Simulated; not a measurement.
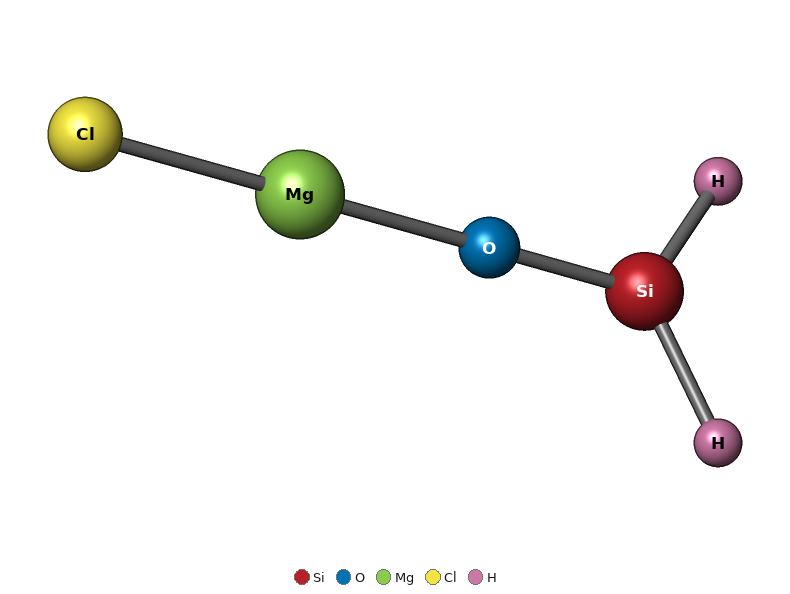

Charge +1, singlet. The geometry was computed by an optimisation with PBE0-D4/def2-TZVP. No frequency run is at hand to confirm it as a minimum. Properties computed with RKS PBE0-D4/def2-TZVPP.

Question: Estimate the HOMO energy (Kohn–Sham orbital).

Answer: −12.23 eV.

Question: Give the LUMO energy (Kohn–Sham orbital) at this level.

Answer: −7.98 eV.

A run of the PBE0-D4/def2-TZVPP calculation behind this (6 atoms in its input) took 4.5 s on 2 threads of Intel Xeon Platinum 8259CL. The host was shared, and the program was a development build.
